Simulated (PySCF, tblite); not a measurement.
# C₃H₁₀SSeSi₂: geometry, infrared bands and NMR shifts

What infrared bands and NMR shifts should C₃H₁₀SSeSi₂ (`C=C[Se][SiH2]SC[SiH3]`) show?

The runs use tblite 0.8.0 and PySCF 2.14.0, with density-fitted response routines of our own; the level of theory stands in each step. All values are computed, except where a source is named. Atoms count from 0, in the outputs and in this text.

## (1) Starting geometry

17 atoms, charge 0, multiplicity 1; geometry from: force field or distance geometry start.

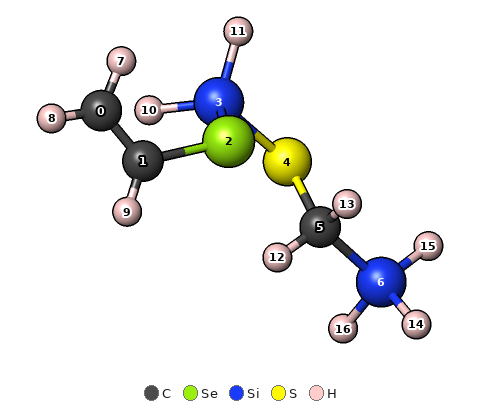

As it starts; carbon dark grey, selenium green, silicon blue, sulfur yellow, hydrogen pink, atoms numbered.

## (2) Optimising the geometry with GFN2-xTB

The job: settings as JSON, then the geometry in Å.

```
{"job": {"kind": "relax", "xc": "GFN2-xTB", "basis": "xTB"}, "charge": 0, "multiplicity": 1}
C     -3.978800     0.464300    -0.593200
C     -2.993100     0.594300     0.288800
Se    -1.318000     1.272500    -0.310500
Si    -0.291200    -0.216100    -1.714000
S      1.718800    -0.450800    -0.949700
C      1.835700     0.416200     0.608000
Si     3.535500     0.312000     1.379400
H     -3.730600     0.788300    -1.603800
H     -4.958700     0.080200    -0.316500
H     -3.157500     0.301200     1.314700
H     -0.988100    -1.533600    -1.723400
H     -0.284400     0.371400    -3.058300
H      1.069200    -0.002500     1.306300
H      1.622200     1.485900     0.432300
H      3.617700     1.293000     2.491400
H      4.614200     0.504500     0.442600
H      3.680000    -1.019200     1.995900
```

On the command line:

```
$ OMP_NUM_THREADS=1 python probes_run.py task.json out
```

This one command runs all jobs of the session in turn.

Standard output:

```text
step      E/eV     max force
  0    -582.00220    1.517
  1    -582.09905    0.708
  2    -582.13982    0.652
  3    -582.16574    0.518
  4    -582.20298    0.527
  5    -582.22174    0.314
  6    -582.23428    0.222
  7    -582.24279    0.262
  8    -582.25004    0.275
  9    -582.25800    0.246
 10    -582.26535    0.231
 11    -582.27056    0.161
 12    -582.27459    0.156
 13    -582.27859    0.160
 14    -582.28266    0.182
 15    -582.28621    0.143
 16    -582.28860    0.108
 17    -582.29009    0.098
 18    -582.29139    0.105
 19    -582.29289    0.111
 20    -582.29467    0.114
 21    -582.29700    0.169
 22    -582.30013    0.179
 23    -582.30373    0.154
 24    -582.30693    0.145
 25    -582.30927    0.114
 26    -582.31103    0.098
 27    -582.31307    0.114
 28    -582.31544    0.124
 29    -582.31754    0.119
 30    -582.31943    0.132
 31    -582.32176    0.121
 32    -582.32445    0.132
 33    -582.32689    0.135
 34    -582.32875    0.097
 35    -582.33023    0.100
 36    -582.33168    0.110
 37    -582.33316    0.091
 38    -582.33438    0.098
 39    -582.33534    0.098
 40    -582.33627    0.075
 41    -582.33723    0.091
 42    -582.33825    0.095
 43    -582.33936    0.098
 44    -582.34061    0.134
 45    -582.34217    0.140
 46    -582.34421    0.114
 47    -582.34686    0.123
 48    -582.35035    0.152
 49    -582.35483    0.199
 50    -582.35993    0.213
 51    -582.36659    0.176
 52    -582.37065    0.427
 53    -582.37375    0.227
 54    -582.37874    0.177
 55    -582.38224    0.142
 56    -582.38672    0.227
 57    -582.39281    0.158
 58    -582.39763    0.197
 59    -582.40137    0.181
 60    -582.40347    0.159
 61    -582.40688    0.100
 62    -582.41056    0.130
 63    -582.41331    0.125
 64    -582.41673    0.184
 65    -582.41967    0.243
 66    -582.42257    0.153
 67    -582.42535    0.172
 68    -582.42746    0.240
 69    -582.43038    0.153
 70    -582.43252    0.190
 71    -582.43663    0.170
 72    -582.43974    0.198
 73    -582.44285    0.151
 74    -582.44520    0.111
 75    -582.44669    0.130
 76    -582.44847    0.161
 77    -582.45001    0.118
 78    -582.45102    0.057
 79    -582.45155    0.053
 80    -582.45191    0.051
 81    -582.45234    0.050
 82    -582.45277    0.052
 83    -582.45317    0.059
 84    -582.45348    0.048
 85    -582.45369    0.038
 86    -582.45385    0.030
 87    -582.45402    0.033
 88    -582.45419    0.033
 89    -582.45437    0.031
 90    -582.45454    0.032
 91    -582.45469    0.035
 92    -582.45481    0.034
 93    -582.45493    0.024
 94    -582.45506    0.025
 95    -582.45522    0.027
 96    -582.45543    0.031
 97    -582.45562    0.028
 98    -582.45576    0.020
 99    -582.45584    0.021
100    -582.45590    0.020
101    -582.45597    0.023
102    -582.45605    0.026
103    -582.45615    0.019
104    -582.45625    0.019
105    -582.45636    0.020
106    -582.45646    0.023
107    -582.45653    0.020
108    -582.45659    0.022
109    -582.45665    0.024
110    -582.45672    0.022
111    -582.45679    0.020
112    -582.45685    0.022
113    -582.45690    0.021
114    -582.45697    0.022
115    -582.45706    0.021
116    -582.45716    0.021
117    -582.45726    0.021
118    -582.45736    0.024
119    -582.45748    0.025
120    -582.45764    0.031
121    -582.45785    0.036
122    -582.45809    0.034
123    -582.45830    0.037
124    -582.45846    0.027
125    -582.45859    0.024
126    -582.45873    0.026
127    -582.45890    0.036
128    -582.45909    0.040
129    -582.45931    0.035
130    -582.45956    0.043
131    -582.45980    0.039
132    -582.45999    0.026
133    -582.46012    0.022
134    -582.46021    0.021
135    -582.46030    0.024
136    -582.46043    0.031
137    -582.46057    0.033
138    -582.46071    0.025
139    -582.46080    0.021
140    -582.46088    0.021
141    -582.46099    0.028
142    -582.46114    0.037
143    -582.46135    0.037
144    -582.46158    0.030
145    -582.46179    0.043
146    -582.46200    0.041
147    -582.46221    0.031
148    -582.46243    0.028
149    -582.46267    0.029
150    -582.46284    0.029
151    -582.46296    0.037
152    -582.46309    0.019
153    -582.46316    0.016
154    -582.46320    0.016
155    -582.46323    0.012
156    -582.46325    0.008
```

Step by step: (not every step is listed)

```csv
step,energy from step 0 (eV),largest force (eV/Å)
0,0.0000,1.5173
1,-0.0969,0.7078
2,-0.1376,0.6522
3,-0.1635,0.5175
4,-0.2008,0.5273
5,-0.2195,0.3141
6,-0.2321,0.2218
7,-0.2406,0.2621
8,-0.2478,0.2755
22,-0.2979,0.1792
36,-0.3295,0.1096
50,-0.3577,0.2132
64,-0.4145,0.1835
78,-0.4488,0.0566
92,-0.4526,0.0342
106,-0.4543,0.0225
120,-0.4554,0.0314
134,-0.4580,0.0211
148,-0.4602,0.0278
151,-0.4608,0.0368
152,-0.4609,0.0187
153,-0.4610,0.0161
154,-0.4610,0.0163
155,-0.4610,0.0122
156,-0.4611,0.0081
```

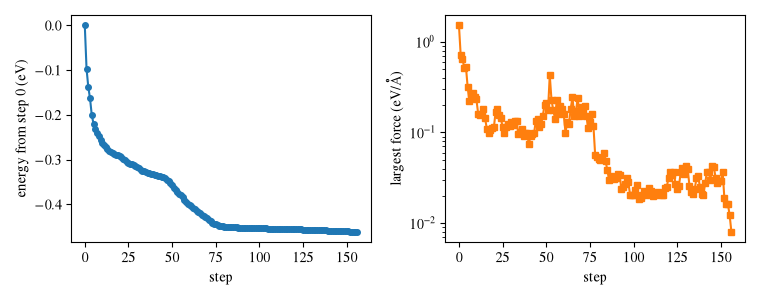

Energy and largest force along the relaxation.

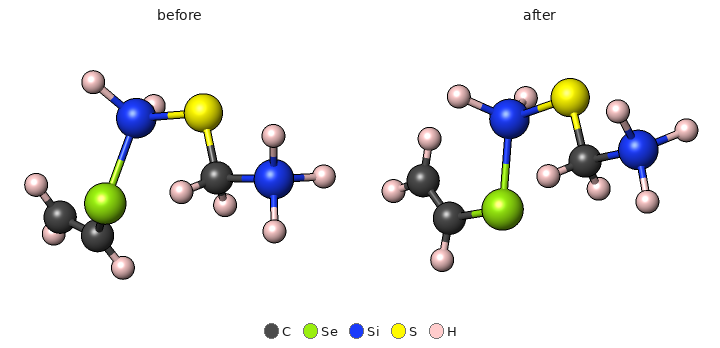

The geometry before (left) and after (right).

Close pairs (by a distance rule), those that changed most:

```csv
bond,before (Å),after (Å),change (Å)
S4–C5,1.787,1.830,+0.044
C5–Si6,1.870,1.906,+0.037
Si3–H10,1.490,1.459,-0.032
C5–H12,1.118,1.090,-0.028
Si3–S4,2.163,2.139,-0.024
Si6–H14,1.485,1.464,-0.021
Si6–H15,1.442,1.461,+0.019
C5–H13,1.105,1.089,-0.016
```

The end geometry stands in the next job.

## (3) Harmonic vibrations with GFN2-xTB

The job: settings as JSON, then the geometry in Å.

```
{"job": {"kind": "ir", "xc": "GFN2-xTB", "basis": "xTB"}, "charge": 0, "multiplicity": 1}
C     -3.782870     0.376549    -0.975447
C     -3.246881     0.764865     0.166874
Se    -1.424781     0.698187     0.672729
Si    -0.492329    -0.281715    -1.164411
S      1.603145    -0.545296    -0.825623
C      1.890712     0.403092     0.712945
Si     3.739493     0.321036     1.169822
H     -3.206702    -0.041429    -1.782805
H     -4.843558     0.469162    -1.140059
H     -3.846670     1.184093     0.962875
H     -1.059794    -1.608787    -1.376521
H     -0.673815     0.596251    -2.319848
H      1.266679    -0.032953     1.493169
H      1.565646     1.428090     0.541005
H      3.898384     1.118409     2.387516
H      4.511574     0.888467     0.067329
H      4.094769    -1.076530     1.400539
```

Standard output:

```text
mode    cm-1     km/mol
  1      15.2      5.91
  2      37.9      0.83
  3      53.1      0.05
  4      66.0      0.35
  5      96.2      3.90
  6     117.4      0.44
  7     118.5      0.94
  8     144.9      1.54
  9     210.3      0.38
 10     336.3      3.88
 11     376.2     20.16
 12     449.8     38.85
 13     512.0     27.81
 14     513.9     44.52
 15     527.4      5.66
 16     541.8     60.60
 17     562.9      5.97
 18     569.6     10.28
 19     657.4    604.98
 20     696.0     25.81
 21     735.9      1.08
 22     759.5    325.55
 23     765.4    239.00
 24     768.0    167.29
 25     781.0    248.53
 26     785.2    158.63
 27     857.9     12.48
 28     980.0     21.27
 29     994.7     12.16
 30    1068.5     27.54
 31    1165.1      6.71
 32    1231.4     41.52
 33    1388.1      2.74
 34    1424.1     17.22
 35    1643.6     71.05
 36    2250.8    208.96
 37    2263.1    280.61
 38    2285.8    156.07
 39    2294.7    184.13
 40    2297.9    286.08
 41    2959.8     19.49
 42    2975.8     12.70
 43    3049.4     16.98
 44    3097.6     11.84
 45    3127.7     41.43
```

The strongest bands and the atoms that carry them (share of the mass-weighted mode):

```csv
cm⁻¹,km/mol,atoms
657,605.0,"H11 49 %, H10 35 %"
760,325.6,"H10 40 %, H11 39 %"
765,239.0,"H14 34 %, H16 32 %"
781,248.5,"H14 36 %, H15 23 %, H16 20 %"
2251,209.0,H11 95 %
2263,280.6,H14 97 %
2295,184.1,H15 92 %
2298,286.1,H16 92 %
```

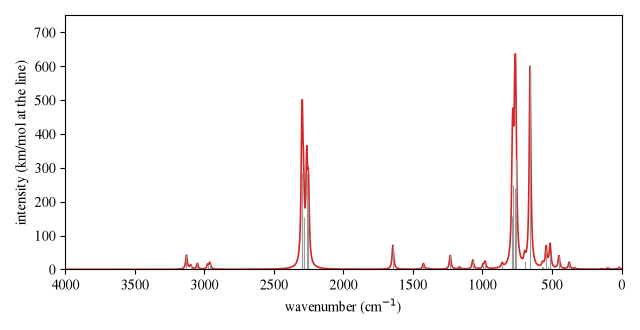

The infrared spectrum from these modes, unscaled. Lines are broadened to a width of 14 cm⁻¹ (Lorentzian).

## (4) Nuclear shieldings: PBE0/pcSseg-1

Settings changed since step 3:

```diff
@@ -1,2 +1,2 @@
-{"job": {"kind": "ir", "xc": "GFN2-xTB", "basis": "xTB"}, "charge": 0, "multiplicity": 1}
+{"job": {"kind": "nmr", "xc": "PBE0", "basis": "pcSseg-1"}, "charge": 0, "multiplicity": 1}
 C     -3.782870     0.376549    -0.975447
```

Method: GIAO PBE0/pcSseg-1 NMR shielding, non-relativistic, gas phase.

Standard output:

```text
coarse grid: 66736 points
cycle   1  E = -3497.9006502919  dE = -5.190e-01  |g| = 7.363e-01  |ddm| = 3.952e+00
cycle   2  E = -3497.8963478835  dE =  4.302e-03  |g| = 5.337e-01  |ddm| = 8.105e-01
cycle   3  E = -3497.9360313620  dE = -3.968e-02  |g| = 1.647e-01  |ddm| = 6.095e-01
cycle   4  E = -3497.9429855668  dE = -6.954e-03  |g| = 4.213e-02  |ddm| = 2.176e-01
cycle   5  E = -3497.9434211328  dE = -4.356e-04  |g| = 1.522e-02  |ddm| = 4.991e-02
cycle   6  E = -3497.9434836335  dE = -6.250e-05  |g| = 2.369e-03  |ddm| = 1.565e-02
cycle   7  E = -3497.9434849775  dE = -1.344e-06  |g| = 9.101e-04  |ddm| = 3.197e-03
final grid: 136016 points
cycle   8  E = -3497.9434745303  dE =  7.520e-08  |g| = 1.113e-03  |ddm| = 2.886e-03
cycle   9  E = -3497.9434742775  dE =  2.528e-07  |g| = 1.469e-03  |ddm| = 3.051e-03
cycle  10  E = -3497.9434748613  dE = -5.838e-07  |g| = 1.629e-04  |ddm| = 1.700e-03
cycle  11  E = -3497.9434748681  dE = -6.822e-09  |g| = 1.847e-05  |ddm| = 1.440e-04
cycle  12  E = -3497.9434748682  dE = -8.822e-11  |g| = 6.452e-06  |ddm| = 2.596e-05
converged SCF energy = -3497.9434748682

GIAO shielding tensors (ppm)
atom      isotropic    diamagn.    paramagn.     s11        s22        s33       span
  0 C       61.701     255.099    -193.397    -48.621     77.137    156.588    205.210
  1 C       47.473     254.561    -207.088    -62.086     53.030    151.474    213.559
  2 Se    1889.549    3005.311   -1115.762   1405.059   1709.405   2554.182   1149.123
  3 Si     362.436     880.667    -518.231    323.349    358.012    405.946     82.597
  4 S      724.589    1060.388    -335.799    597.941    665.493    910.333    312.393
  5 C      176.831     258.433     -81.601    164.719    172.591    193.184     28.465
  6 Si     417.388     879.027    -461.639    388.887    401.339    461.938     73.051
  7 H       26.351      32.197      -5.846     23.069     23.511     32.474      9.405
  8 H       25.940      25.549       0.391     22.680     24.350     30.790      8.110
  9 H       25.204      28.936      -3.732     21.220     23.767     30.624      9.403
 10 H       25.892      30.002      -4.110     21.319     24.485     31.873     10.554
 11 H       25.709      29.889      -4.180     20.857     24.598     31.672     10.815
 12 H       29.825      34.719      -4.894     22.638     31.370     35.467     12.828
 13 H       29.715      34.063      -4.348     23.366     30.484     35.295     11.928
 14 H       27.631      27.764      -0.133     23.697     25.467     33.730     10.033
 15 H       27.793      28.108      -0.315     23.957     26.309     33.113      9.156
 16 H       27.786      28.181      -0.396     23.979     26.301     33.077      9.098
```

Wall time 2 min (1 thread of AMD EPYC, shared host); peak memory 0.9 GiB.

Shifts follow as δ = σ(reference) − σ, with reference shieldings (ppm) from runs at the same level and on the same kind of geometry: 1H TMS 31.72, 13C TMS 186.9, 29Si TMS 349.2, 77Se Me2Se 1758, 33S CS2 504. The references are single molecules in the gas phase. Atoms listed in one row are averaged.

```csv
atoms,environment,σ (ppm),δ (ppm)
C1,alkene CH,47.5,139.5
C0,terminal =CH2 carbon,61.7,125.2
C5,sp3 CH2 bonded to S and Si,176.8,10.1
H9,hydrogen on an alkene CH,25.20,6.51
"H10, H11","hydrogen on a silicon bonded to S, Se",25.80,5.92
H8,hydrogen on a terminal =CH2 carbon,25.94,5.78
H7,hydrogen on a terminal =CH2 carbon,26.35,5.37
"H14, H15, H16",hydrogen on a silicon bonded to C,27.74,3.98
"H12, H13",hydrogen on an sp3 CH2 bonded to S and Si,29.77,1.95
Se2,"selenium bonded to C, Si",1890,-131
Si3,"silicon bonded to S, Se, 2 H",362.4,-13.3
Si6,"silicon bonded to C, 3 H",417.4,-68.2
S4,"sulfur bonded to C, Si",725,-221
```

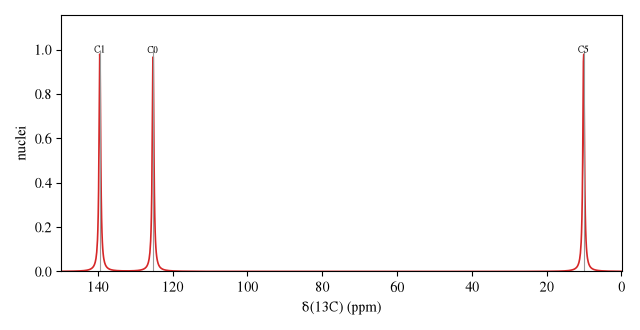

13C lines at the computed shifts, without couplings. Lines are broadened to a width of 0.52 ppm (Lorentzian).

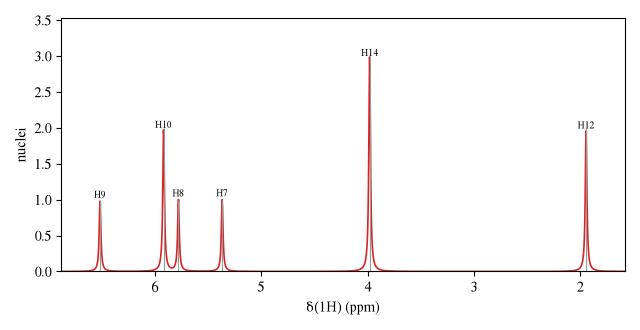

1H lines at the computed shifts, without couplings. Lines are broadened to a width of 0.02 ppm (Lorentzian).

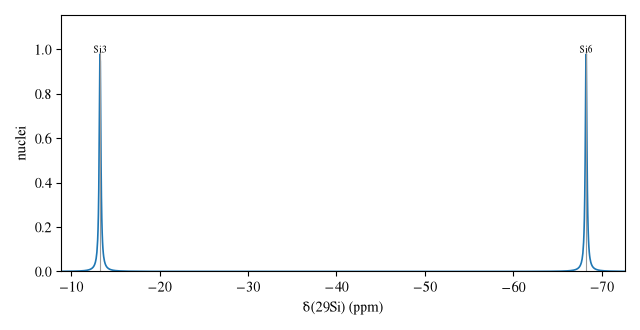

29Si lines at the computed shifts, without couplings. Lines are broadened to a width of 0.22 ppm (Lorentzian).

Charges from the same density, by scheme (e):

```csv
atoms,Mulliken,IAO,Hirshfeld,ESP fit
C0,-0.16,-0.33,-0.11,-0.50
C1,-0.24,-0.27,-0.07,-0.09
Se2,-0.29,-0.04,-0.01,-0.24
Si3,0.60,0.56,0.27,0.37
S4,-0.29,-0.17,-0.09,-0.24
C5,-0.66,-0.61,-0.16,-0.46
Si6,0.55,0.62,0.32,0.41
```

ESP fit charges:

C0 -0.50; C1 -0.09; Se2 -0.24; Si3 0.37; S4 -0.24; C5 -0.46; Si6 0.41; H7 0.23; H8 0.21; H9 0.22; H10 -0.04; H11 -0.05; H12 0.22; H13 0.21; H14 -0.10; H15 -0.07; H16 -0.07

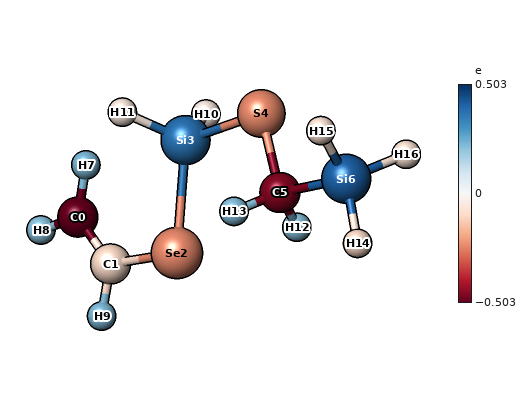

ESP fit charges, as colours on the atoms.

Mayer bond orders: C0–C1 1.92, C1–Se2 1.05, Se2–Si3 0.92, Si3–S4 0.97, S4–C5 1.00, C5–Si6 0.86.

## (5) What came out

```
                                                              quantity                                   value
                             strongest single infrared mode (GFN2-xTB)                    657 cm⁻¹, 605 km/mol
                                          zero-point energy (GFN2-xTB)                           69.4 kcal/mol
                                13C shifts against TMS (PBE0/pcSseg-1)                  139.5, 125.2, 10.1 ppm
1H shifts against TMS (PBE0/pcSseg-1, means over atoms taken as alike)  6.51, 5.92, 5.78, 5.37, 3.98, 1.95 ppm
                             77Se shifts against Me2Se (PBE0/pcSseg-1)                                -131 ppm
                               29Si shifts against TMS (PBE0/pcSseg-1)                        -13.3, -68.2 ppm
                                33S shifts against CS2 (PBE0/pcSseg-1)                                -221 ppm
```

What this shows: Over 156 steps the energy fell by 0.461 eV; of the close pairs, S4–C5 changed most, 1.787 to 1.830 Å. No mode is imaginary among the 45: a minimum at this level. The strongest single mode, at 657 cm⁻¹, moves mainly H11 and H10. GFN2-xTB is a fitted tight-binding method: band positions and strengths are rough. Its intensities can rank the bands wrongly. C1 (alkene CH) lies farthest downfield among carbon, at 139.5 ppm; an sp2 carbon of a C=C bond. H9 (hydrogen on an alkene CH) lies farthest downfield among hydrogen, at 6.51 ppm; a vinylic proton, deshielded by the sp2 carbon and the C=C anisotropy. At PBE0/pcSseg-1: The largest span, 1149 ppm, is at Se2, where the paramagnetic term is -1116 ppm. Spin-orbit coupling is left out, which matters for shieldings and couplings at and beside the heavy atoms.
